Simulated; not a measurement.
**CH₃FNO (SMILES N[C](O)F) (doublet): density, localisation and related maps**

```xyz
7

C     0.7213    0.7188    1.2193
F     2.0074    0.3112    1.2787
N     0.6007    1.7997    0.3430
O     0.1476    0.8884    2.4172
H    -0.3712    2.0258    0.1539
H     1.1073    1.6570   -0.5259
H     0.4315    1.7432    2.7887
```

Geometry: PBE0-D3(BJ)/def2-SVP.

Theory: isolated molecule in a Gaussian basis; Kohn-Sham density functional theory, functional PBE0.

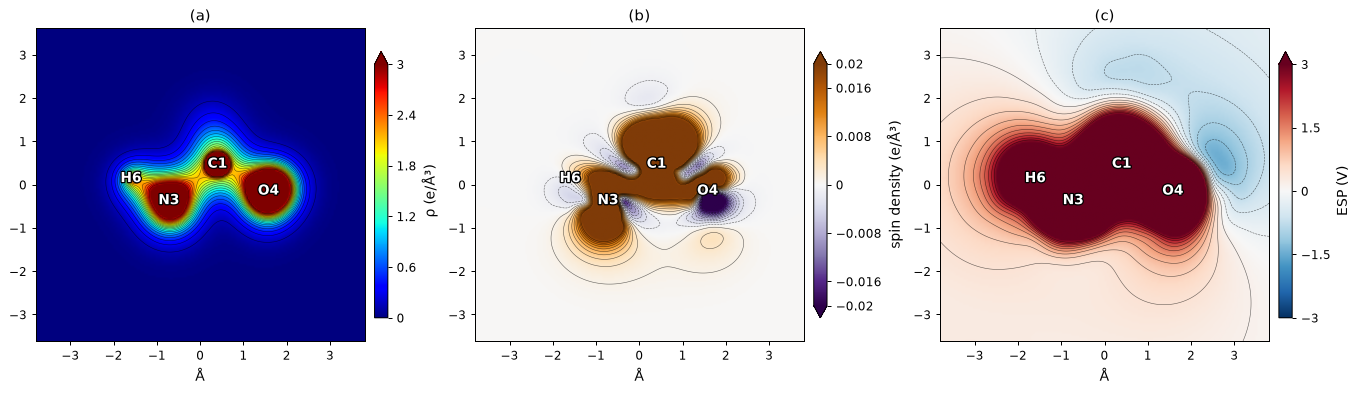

Figure 1. (a) total electron density; (b) spin density; (c) electrostatic potential on the plane of atoms N3, C1 and O4.

Q: Describe what can be read from this map.

A:
- The section cuts through C, N, O and H sites.
- C–O (1.34 Å): ρ at the midpoint is about 2.5 e/Å³.
- C–N (1.40 Å): ρ at the midpoint is about 2.2 e/Å³.
- N–H (1.02 Å): ρ is about 2.9 e/Å³ halfway.
- The unpaired spin (1 electron) lies mostly on C1 (about 0.6), N3 (about 0.1) and F2 (about 0.1), in electrons by Hirshfeld's partition.
- In this plane, outside the dense part of the molecule, the potential is most negative (−1.5 V) near O4.

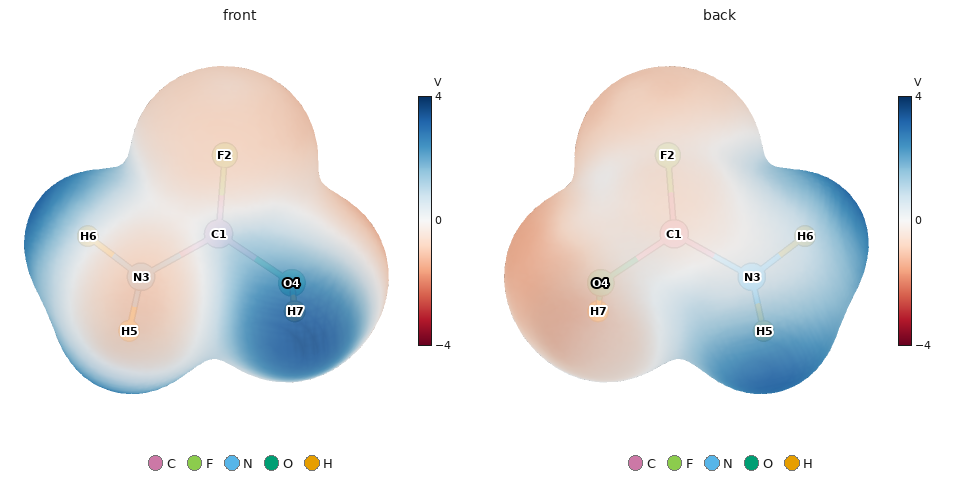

Figure 2. The molecular electrostatic potential painted on the density surface at 0.004 e/bohr³, seen from the front and from behind; the colour scale runs from red (negative) to blue (positive).

Q: Where is the surface potential most negative and most positive?

A: The most negative region (about −1.4 V) lies over O4, the most positive (about +3.3 V) over H7. O4 is a likely acceptor of a hydrogen bond.

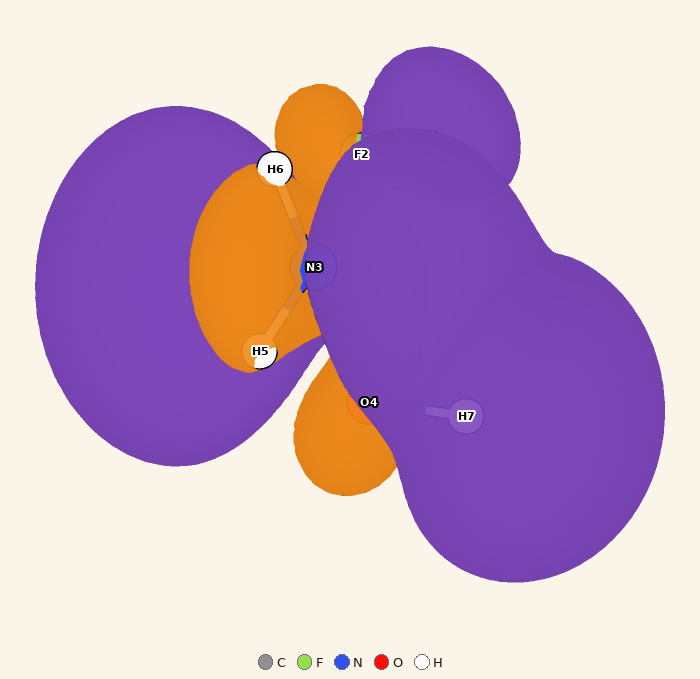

Figure 3. The LUMO (β) at ±0.06 Å⁻³ᐟ² (orange and purple are the two phases), seen at an oblique angle.

Q: What is the character of this orbital?

A: It lies mainly on C1 (about 50 %), H7 (about 15 %), N3 (about 15 %), O4 (about 10 %) and F2 (about 10 %). Its energy is −1.09 eV.

Time and hardware: the run behind this (7 atoms in its input) took 11 s on one thread of Arm Neoverse V1. The command was `dft run input.yaml --threads 1 --pin off --max-ram 2610MiB --events-out events.jsonl --progress --plain --runs-dir runs`. The host was shared, and the program was a development build.
